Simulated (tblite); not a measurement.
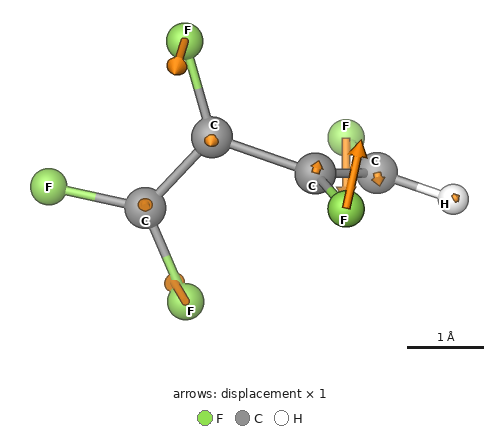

A relaxation of C4HF5. The starting structure is drawn; orange arrows show the displacements, at their true length. The two geometries are superimposed by the best rigid fit.

A ball-and-stick model, seen face on.

Method: GFN2-xTB geometry optimisation, gas phase in tblite 0.8.0. 

**Which element moves most?**

Fluorine: up to 0.96 Å, against 0.22 Å for carbon.

**What happened in the run?**

The atom that moves furthest after the best rigid fit is an F atom (0.96 Å). By element the largest moves are F 0.96 Å, C 0.22 Å, H 0.11 Å. Some distances before and after: C–F 1.369 → 1.318 Å, C–F 1.348 → 1.327 Å, C–F 1.333 → 1.317 Å, C–C 1.351 → 1.337 Å. Among the angles between lasting bonds that change: F–C–F 123.8° → 111.2°, C–C–C 115.1° → 126.3°, C–C–F 114.1° → 124.4°. Groups turn about C–C by about 60°. Over 70 geometry steps the energy falls by 0.530 eV.

Cost: the GFN2-xTB geometry optimisation behind this (10 atoms in its input) took 0.27 s on one thread of Arm Neoverse V2, with a peak memory of 0.18 GiB. The host was shared, so the time is rough.
